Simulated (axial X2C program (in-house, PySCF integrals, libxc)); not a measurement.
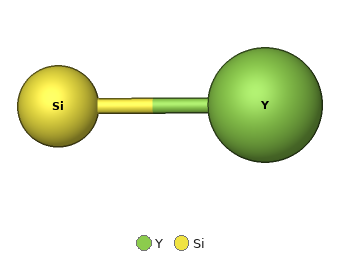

The molecule at the reference distance of 2.570 Å.

## Relativistic diatomic calculation, with input and output: YSi⁻

System: YSi⁻, single determinant with Ω = 2.
Method: PBE0, two-component X2C with atomic mean-field Coulomb and Gaunt terms, Y dyall-acv3z, Si dyall-av3z (cores contracted) (axial X2C program (in-house, PySCF integrals, libxc)).

**Output**
```
two-component X2C + atomic mean field  PBE0
basis functions 232  fitting functions 1122  grid points 5083
iter        total energy     max residual
   1      -3673.332436192     6.35e-05
   2      -3673.332436215     2.66e-05
   3      -3673.332436252     5.58e-05
   4      -3673.332436266     3.40e-05
   5      -3673.332436269     3.13e-06
converged
one-electron -5308.06210922  Coulomb 1654.81857371  exact exchange -32.20636034  xc functional -98.80964521  nuclear repulsion 112.42441913  atomic mean-field constant -1.49731433
```

**The points of the curve**

```tsv
R (Å)	E (hartree)	dipole (D; origin at the first atom, positive when the second is positive)	highest filled (eV)	lowest empty (eV)
2.416	−3673.327814	−5.41	−0.13	1.54
2.493	−3673.331408	−5.88	−0.05	1.58
2.570	−3673.332436	−6.32	0.03	1.62
2.660	−3673.331151	−6.82	0.11	1.62
2.750	−3673.327891	−7.29	0.18	1.61
```

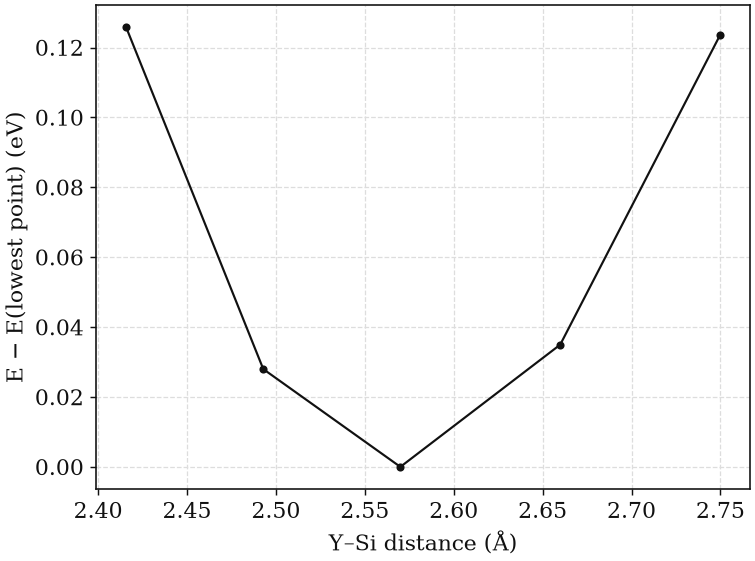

Energy at 5 bond lengths, for one set of occupations held fixed; the line joins the points. A polynomial of degree 3 through 5 points gives rₑ = 2.568 Å, ωₑ = 341.1 cm⁻¹ and Bₑ = 0.1201 cm⁻¹. The minimum lies 2.30 eV below Y + Si⁻, each computed as one determinant at the same level.

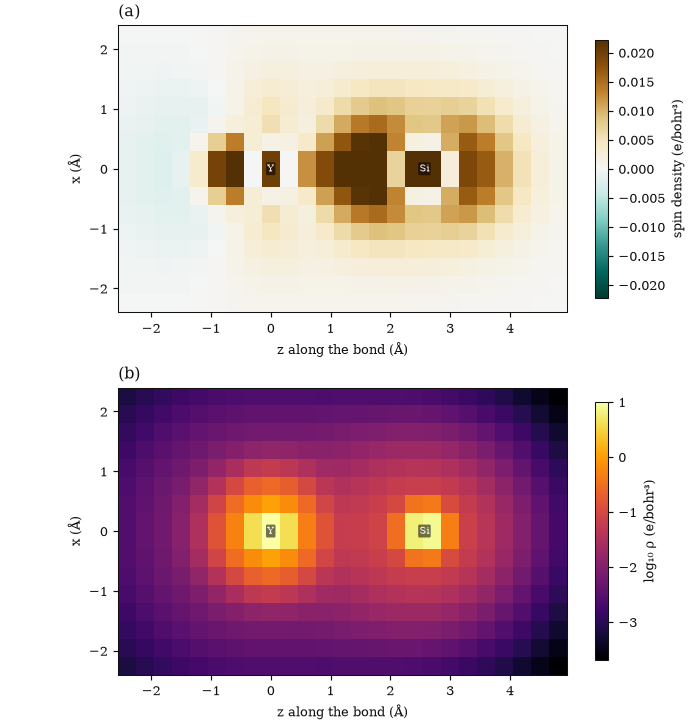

(a) spin density; (b) electron density on a logarithmic scale, in a plane that holds the axis, at 2.57 Å, on points 0.3 Å apart (one half computed, the other mirrored); the structure near the nuclei is finer than these points.

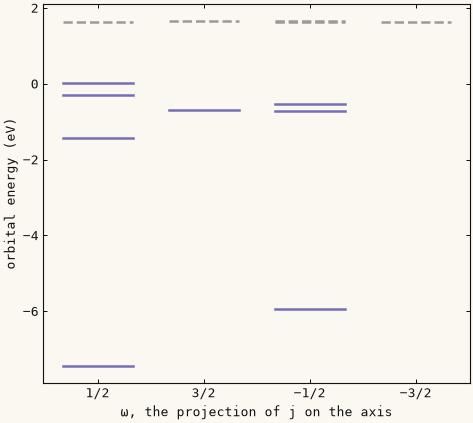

Orbital energies near the frontier at 2.57 Å, filled (solid) and empty (dashed). The highest filled spinor (1/2; 48 % Si p, 38 % Y d) lies at 0.03 eV, the lowest empty one (−3/2; 44 % Y p, 34 % Si p) at 1.62 eV. A filled level above zero is held only by the finite basis .

**Input**
```
{"zs": [39, 14], "q": -1, "bas": ["dyall-acv3z", "dyall-av3z"], "levels": ["PBE0", "HF", "B97-3"], "cc": true, "r0": 2.79, "thr": -1.0, "nmax": 90, "npts": 10, "nst": 2, "ntry": 6}
```

The line is the task of a batch: nuclear charges, charge, bases, the levels to run, a first guess of the distance and further settings. This report covers PBE0 with spin-orbit coupling. The log is that of the reference distance 2.57 Å, started from orbitals converged before.

Launched within a batch (the task file carries these settings):
```bash
python <driver script> task.json out
```

**Key numbers**

```tsv
quantity	value
outcome	converged; a filled level lies above zero
bond length rₑ	2.568 Å
ωₑ	341.1 cm⁻¹
energy at the minimum	−3673.33243 hartree
depth below the fragments	2.30 eV
hardware	1 thread of Arm Neoverse V1, 24 GiB of memory available, shared host
wall time	17 s
peak memory	0.61 GiB
```

**Notes**

The highest filled level (PBE0, up to 0.18 eV) lies above zero. That is common for anions, where the functional's self-interaction leaves the outer electrons unbound; only the finite basis holds them, so such levels depend on it. Caveats: 5 of the 10 points asked for were kept.
